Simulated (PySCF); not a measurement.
Geometry relaxation, with input and output: C2H3AlS

The run: geometry relaxation of C2H3AlS. Method and program: RKS PBE0-D4/def2-TZVP, density fitting (PySCF 2.14.0).

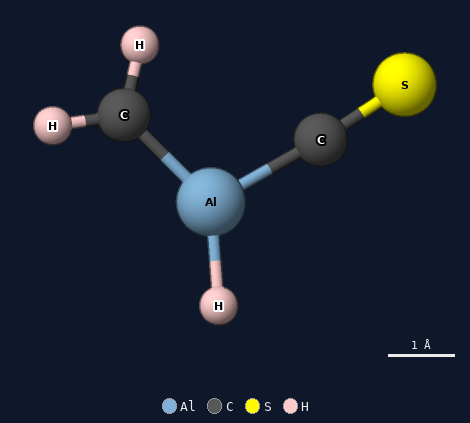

The starting structure (ball-and-stick view, seen at a tilt). Sticks mark near contacts.

**Key numbers**

- outcome: converged
- total energy: −19543.5710 eV
- largest force (length of the vector) at the end: 0.004 eV/Å
- hardware: 2 threads of Intel Xeon, 31 GiB of memory available, shared host
- wall time: 2 min (CPU time 3.7 min)
- peak memory: 1.4 GiB

**The input**
```python
import json, numpy as np
from pyscf import gto, scf, dft, mp, cc
EV, BOHR = 27.211386245988, 0.529177210903
mol = gto.M(atom="""
Al 0.716333 -0.032777 0.638789
C -0.536626 1.196293 0.004697
C 0.346933 -1.679871 -0.339224
S -0.017818 -2.944345 -1.163494
H -1.278090 0.925033 -0.770778
H -0.638090 2.249484 0.329867
H 1.916559 -0.087668 1.683101
""", basis="def2-tzvp", charge=0, spin=0, max_memory=4335, verbose=0)
def mean_field(mol, dm=None):
    mf = dft.RKS(mol, xc="pbe0").density_fit()
    mf.conv_tol = 1e-9; mf.grids.level = 4
    mf.kernel(dm0=dm)
    if not mf.converged: mf = mf.newton().run(mf.mo_coeff, mf.mo_occ)
    assert mf.converged
    return mf
def d4(mol):
    from pyscf.dispersion.dftd4 import DFTD4Dispersion
    real = gto.M(atom=[(mol.atom_pure_symbol(i), mol.atom_coord(i)) for i in range(7)], unit='B', charge=mol.charge, spin=None, basis='def2-svp', verbose=0)
    r = DFTD4Dispersion(real, xc="pbe0", atm=True).get_dispersion(grad=True); return r["energy"], r["gradient"]
def energy_and_gradient(mol, dm=None):
    mf = mean_field(mol, dm); e, g = d4(mol)
    return mf, (mf.e_tot + e) * EV, (mf.nuc_grad_method().kernel()[:7] + g) * EV / BOHR
out = {}
# rational-function steps on a BFGS-updated Hessian; the first Hessian (eV/A^2) comes from GFN2-xTB
H = np.load("h0.npy"); x = mol.atom_coords(unit="A").ravel(); dm = old = None; trust = 0.2; steps = []
for it in range(90):
    mol.set_geom_(x.reshape(-1, 3), unit="A"); mf, e, g = energy_and_gradient(mol, dm); g = g.ravel(); dm = mf.make_rdm1()
    print(f"relax step {it + 1}: E = {e:.6f} eV, largest force component {abs(g).max():.4f} eV/A", flush=True); steps.append([e, x.reshape(-1, 3).tolist(), (-g).reshape(-1, 3).tolist()])
    if abs(g).max() < 0.008: out['converged'] = True; break
    if old is not None:
        s, z = x - old[0], g - old[1]
        if s @ z > 1e-8: H = H + np.outer(z, z) / (s @ z) - np.outer(H @ s, H @ s) / (s @ H @ s)
        trust = max(0.03, trust / 2) if e > old[2] + 1e-4 else min(0.35, trust * 1.3)
    w, V = np.linalg.eigh(H); w = np.maximum(abs(w), 0.08); f = V.T @ g; M = np.diag(np.append(w, 0.0)); M[-1, :-1] = M[:-1, -1] = f
    dx = V @ (-f / (w - np.linalg.eigvalsh(M)[0])); big = np.linalg.norm(dx.reshape(-1, 3), axis=1).max(); dx *= min(1, trust / big)
    old = (x, g, e); x = x + dx
out.update(energy=e, forces=steps[-1][2], positions=steps[-1][1], steps=steps)
out['s2'] = mf.spin_square()[0]; out['nelec'] = mol.nelec
print(f"Total energy {out['energy']:.6f} eV, <S^2> {out['s2']:.4f}")
json.dump(out, open("out.json", "w"), default=float)
```

Command:
```bash
OMP_NUM_THREADS=2 python run.py
```

**Log**
```
relax step 1: E = -19543.518305 eV, largest force component 1.2236 eV/A
relax step 2: E = -19543.549336 eV, largest force component 0.3411 eV/A
relax step 3: E = -19543.313021 eV, largest force component 2.8099 eV/A
relax step 4: E = -19543.514715 eV, largest force component 0.9560 eV/A
relax step 5: E = -19543.532419 eV, largest force component 0.6957 eV/A
relax step 6: E = -19543.451693 eV, largest force component 1.2509 eV/A
relax step 7: E = -19543.514257 eV, largest force component 0.4068 eV/A
relax step 8: E = -19543.561371 eV, largest force component 0.1020 eV/A
relax step 9: E = -19543.566558 eV, largest force component 0.1528 eV/A
relax step 10: E = -19543.569907 eV, largest force component 0.0853 eV/A
relax step 11: E = -19543.570634 eV, largest force component 0.0452 eV/A
relax step 12: E = -19543.570916 eV, largest force component 0.0146 eV/A
relax step 13: E = -19543.570970 eV, largest force component 0.0093 eV/A
relax step 14: E = -19543.570988 eV, largest force component 0.0037 eV/A
```

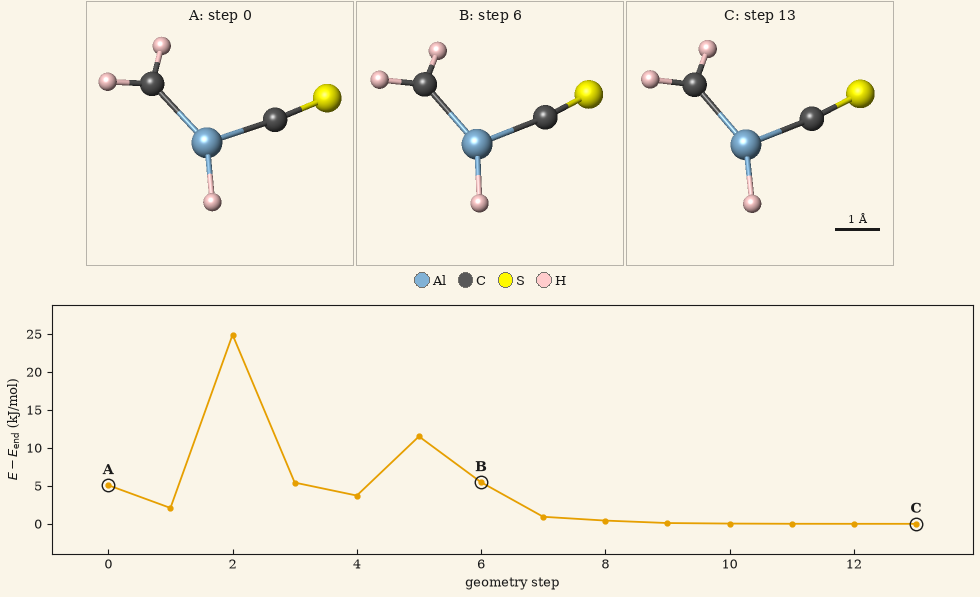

Frames of the relaxation (ball-and-stick view, seen at a tilt) above the curves, on which the letters mark them (the first geometry is step 0 here and step 1 in the log).

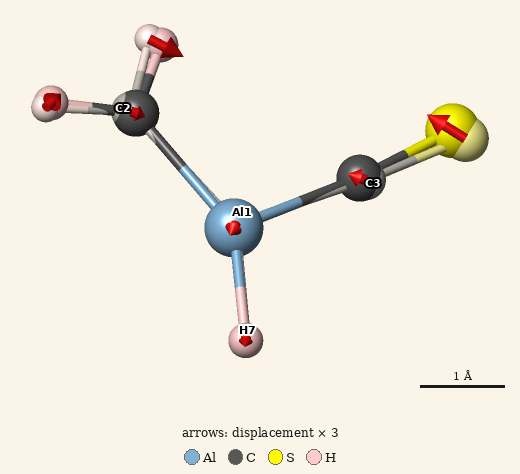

Start (faint) and end (solid) with the displacements as red arrows, magnified 3 times (ball-and-stick view, seen at a tilt). The two geometries are laid on each other by the best rigid fit. After 13 geometry steps the energy has fallen by 5.08 kJ/mol. The largest force component goes from 1.2 to 0.0037 eV/Å. S4 moves most after the best rigid fit: 0.18 Å. By element the largest moves are S 0.18 Å, H 0.16 Å, C 0.08 Å, Al 0.07 Å. Distances before and after: C3–S4 1.553 → 1.525 Å, Al1–C2 1.866 → 1.842 Å, C2–H5 1.107 → 1.088 Å, Al1–H7 1.592 → 1.576 Å. Among the angles that change: C2–Al1–C3 105.0° → 99.3°, C2–Al1–H7 138.7° → 142.6°. (Atoms are counted from 1 in the order of the input.)

```
Total energy -19543.570988 eV, <S^2> 0.0000
```

**Trajectory as extended XYZ (Å, eV, eV/Å), 14 frames, from step=1 to step=14**
```
7
Properties=species:S:1:pos:R:3:forces:R:3 step=1 energy=-19543.51831
Al    0.7163   -0.0328    0.6388   -0.0993   0.2522   0.0062
C    -0.5366    1.1963    0.0047   -0.1538   0.0236  -0.1403
C     0.3469   -1.6799   -0.3392   -0.4145  -1.0483  -0.7873
S    -0.0178   -2.9443   -1.1635    0.3633   1.2236   0.8085
H    -1.2781    0.9250   -0.7708    0.4125   0.1431   0.4369
H    -0.6381    2.2495    0.3299    0.0471  -0.5816  -0.1865
H     1.9166   -0.0877    1.6831   -0.1559  -0.0125  -0.1378
7
Properties=species:S:1:pos:R:3:forces:R:3 step=2 energy=-19543.54934
Al    0.7713    0.0089    0.7001   -0.2363  -0.1054  -0.2861
C    -0.5144    1.1166   -0.0164    0.1518   0.2402   0.2697
C     0.2922   -1.5550   -0.3580    0.3107   0.0260   0.3411
S    -0.1056   -2.7829   -1.1639   -0.1544  -0.1375  -0.2174
H    -1.2175    0.7811   -0.7707   -0.0284  -0.0770  -0.0751
H    -0.6772    2.1552    0.2677   -0.0771   0.0354  -0.0641
H     1.9585   -0.0973    1.7235    0.0336   0.0181   0.0315
7
Properties=species:S:1:pos:R:3:forces:R:3 step=3 energy=-19543.31302
Al    0.7767    0.0244    0.7204    0.2240  -0.3183   0.1953
C    -0.5409    1.0623   -0.0216    0.3284   0.0245   0.2076
C     0.4178   -1.6574   -0.1768   -1.8270  -1.5323  -2.8099
S    -0.2374   -2.5942   -1.2849    1.4567   1.5080   2.3443
H    -1.2201    0.7337   -0.7849   -0.2879  -0.2352  -0.2709
H    -0.6580    2.1092    0.2148   -0.0931   0.3550   0.0554
H     1.9682   -0.0514    1.7141    0.1985   0.1983   0.2786
7
Properties=species:S:1:pos:R:3:forces:R:3 step=4 energy=-19543.51472
Al    0.7651    0.0158    0.6991    0.2278  -0.1798   0.2041
C    -0.5331    1.0985   -0.0109    0.0773  -0.0638  -0.0459
C     0.3836   -1.6400   -0.2369   -0.6684  -0.4052  -0.9560
S    -0.1731   -2.6871   -1.2206    0.4307   0.3957   0.6674
H    -1.2123    0.7419   -0.7751   -0.1218  -0.0791  -0.0770
H    -0.6825    2.1451    0.2182   -0.0558   0.2297   0.0520
H     1.9585   -0.0477    1.7073    0.1100   0.1025   0.1557
7
Properties=species:S:1:pos:R:3:forces:R:3 step=5 energy=-19543.53242
Al    0.8189   -0.0061    0.7543   -0.2097  -0.1412  -0.2119
C    -0.4897    1.0609   -0.0019   -0.0459   0.2890   0.1111
C     0.2784   -1.5425   -0.3262   -0.1360  -0.6571  -0.5634
S    -0.2538   -2.6139   -1.3060    0.3245   0.6957   0.6889
H    -1.1770    0.6749   -0.7606    0.1698   0.0542   0.1691
H    -0.6855    2.1155    0.2314    0.0183  -0.2368  -0.0997
H     2.0149   -0.0626    1.7904   -0.1214  -0.0036  -0.0941
7
Properties=species:S:1:pos:R:3:forces:R:3 step=6 energy=-19543.45169
Al    0.7917   -0.0447    0.6939    0.2165   0.0232  -0.1404
C    -0.4320    1.1411   -0.0097   -0.3122   0.1878   0.3252
C     0.4161   -1.5532   -0.4971   -1.1844  -1.2049  -0.3748
S    -0.3210   -2.7069   -1.2437    1.0182   1.2509   0.6188
H    -1.1702    0.7841   -0.7220    0.0652   0.0140  -0.2282
H    -0.7039    2.1350    0.3694    0.1706  -0.2411  -0.1008
H     1.9235   -0.1288    1.7912    0.0267  -0.0300  -0.0996
7
Properties=species:S:1:pos:R:3:forces:R:3 step=7 energy=-19543.51426
Al    0.7509   -0.0625    0.6672    0.2150   0.2043   0.0524
C    -0.4522    1.1754    0.0280    0.0177  -0.3669   0.1034
C     0.3864   -1.6045   -0.4641   -0.2121   0.3548   0.4068
S    -0.2208   -2.7511   -1.2525    0.0148  -0.3278  -0.3269
H    -1.1644    0.8294   -0.7036   -0.2208  -0.0452  -0.4001
H    -0.6852    2.1748    0.3621    0.0584   0.2684   0.1467
H     1.8893   -0.1350    1.7450    0.1268  -0.0866   0.0181
7
Properties=species:S:1:pos:R:3:forces:R:3 step=8 energy=-19543.56137
Al    0.8046   -0.0188    0.7019    0.0489  -0.0770   0.0087
C    -0.4888    1.1019    0.0307    0.0635   0.0617  -0.1020
C     0.2928   -1.5563   -0.3676   -0.0194  -0.0331   0.0977
S    -0.2844   -2.6645   -1.2413    0.0170  -0.0654  -0.0817
H    -1.1563    0.7562   -0.7568   -0.0107  -0.0020   0.0534
H    -0.6581    2.1435    0.2850   -0.0780   0.1011   0.0467
H     1.9939   -0.1332    1.7309   -0.0219   0.0143  -0.0231
7
Properties=species:S:1:pos:R:3:forces:R:3 step=9 energy=-19543.56656
Al    0.8051   -0.0400    0.6637   -0.0286  -0.0498  -0.0165
C    -0.4444    1.1537    0.0240   -0.1528   0.0058   0.0756
C     0.2265   -1.6012   -0.3529    0.0441   0.0028  -0.0713
S    -0.3176   -2.7208   -1.2378    0.0199   0.0598   0.0938
H    -1.1946    0.8162   -0.6920    0.0833   0.0320   0.0095
H    -0.6013    2.1924    0.3160    0.0626  -0.0425  -0.0535
H     2.0221   -0.1727    1.6598   -0.0289  -0.0080  -0.0379
7
Properties=species:S:1:pos:R:3:forces:R:3 step=10 energy=-19543.56991
Al    0.7902   -0.0543    0.6520   -0.0356   0.0370  -0.0027
C    -0.4571    1.1663    0.0531    0.0853  -0.0074   0.0166
C     0.2298   -1.6121   -0.3745   -0.0403   0.0040  -0.0229
S    -0.3225   -2.7476   -1.2322    0.0413   0.0444   0.0419
H    -1.1820    0.8639   -0.6972   -0.0683  -0.0248  -0.0425
H    -0.5775    2.2106    0.3374    0.0194  -0.0367   0.0179
H     2.0097   -0.1986    1.6397   -0.0023  -0.0165  -0.0079
7
Properties=species:S:1:pos:R:3:forces:R:3 step=11 energy=-19543.57063
Al    0.7845   -0.0491    0.6605    0.0129   0.0049   0.0074
C    -0.4617    1.1590    0.0447    0.0140   0.0079   0.0228
C     0.2428   -1.5990   -0.3788   -0.0146   0.0176   0.0162
S    -0.2993   -2.7337   -1.2402   -0.0046  -0.0452  -0.0345
H    -1.1903    0.8575   -0.7043   -0.0123  -0.0082  -0.0152
H    -0.5880    2.1972    0.3446   -0.0034   0.0161  -0.0022
H     1.9971   -0.2057    1.6533    0.0074   0.0066   0.0055
7
Properties=species:S:1:pos:R:3:forces:R:3 step=12 energy=-19543.57092
Al    0.7850   -0.0573    0.6548   -0.0077  -0.0111  -0.0069
C    -0.4543    1.1669    0.0553   -0.0059  -0.0122  -0.0034
C     0.2202   -1.6022   -0.3860    0.0069  -0.0041   0.0012
S    -0.3182   -2.7385   -1.2498    0.0052   0.0146   0.0090
H    -1.1916    0.8737   -0.6902    0.0114   0.0043   0.0136
H    -0.5682    2.2060    0.3575    0.0000   0.0089  -0.0039
H     2.0057   -0.2250    1.6384   -0.0105  -0.0006  -0.0096
7
Properties=species:S:1:pos:R:3:forces:R:3 step=13 energy=-19543.57097
Al    0.7831   -0.0576    0.6529   -0.0056   0.0023  -0.0004
C    -0.4558    1.1679    0.0553   -0.0061   0.0028  -0.0025
C     0.2198   -1.6051   -0.3827   -0.0016  -0.0007  -0.0053
S    -0.3183   -2.7430   -1.2441    0.0031   0.0037   0.0038
H    -1.1944    0.8741   -0.6883    0.0037   0.0024   0.0082
H    -0.5678    2.2085    0.3547    0.0042  -0.0093  -0.0051
H     2.0055   -0.2237    1.6329    0.0019  -0.0014   0.0014
7
Properties=species:S:1:pos:R:3:forces:R:3 step=14 energy=-19543.57099
Al    0.7818   -0.0586    0.6522    0.0008   0.0005   0.0029
C    -0.4568    1.1680    0.0570    0.0009   0.0015   0.0018
C     0.2176   -1.6055   -0.3836   -0.0005   0.0001  -0.0017
S    -0.3202   -2.7440   -1.2443    0.0005  -0.0002  -0.0006
H    -1.1974    0.8753   -0.6846   -0.0037  -0.0014   0.0001
H    -0.5662    2.2087    0.3561    0.0024  -0.0008  -0.0021
H     2.0064   -0.2267    1.6296   -0.0008   0.0000  -0.0002
```
